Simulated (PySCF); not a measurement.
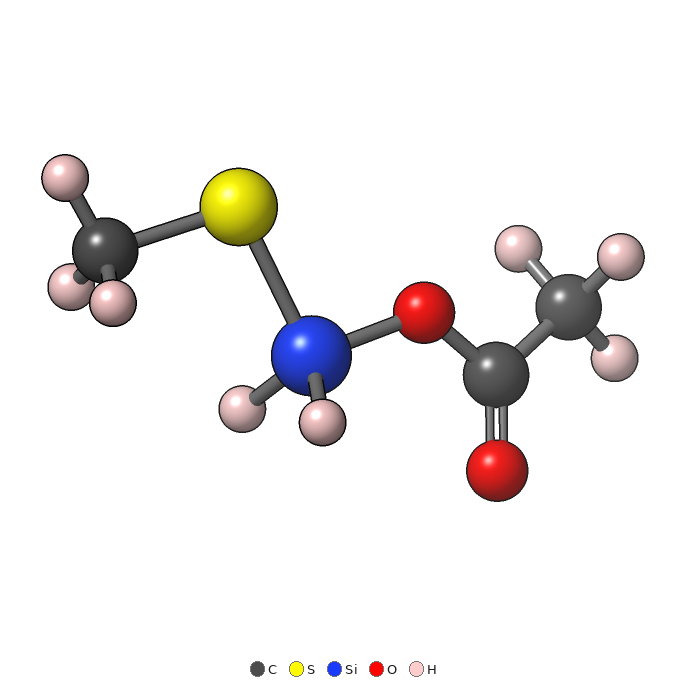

Geometry: a frame of a GFN2-xTB molecular-dynamics simulation, not a minimum. Properties computed with PBE0/pcSseg-1, gas phase (PySCF 2.14.0).

Computed properties:

The species is C₃H₈O₂SSi (`CS[SiH2]OC(C)=O`).
- dipole moment: 1.28 D
- HOMO energy (Kohn–Sham orbital): −6.92 eV
- LUMO energy (Kohn–Sham orbital): −0.27 eV
- HOMO–LUMO gap: 6.65 eV

Time and hardware: the PBE0/pcSseg-1 NMR shielding run behind this (15 atoms in its input) took 66 s of wall time on one thread (processor not recorded).
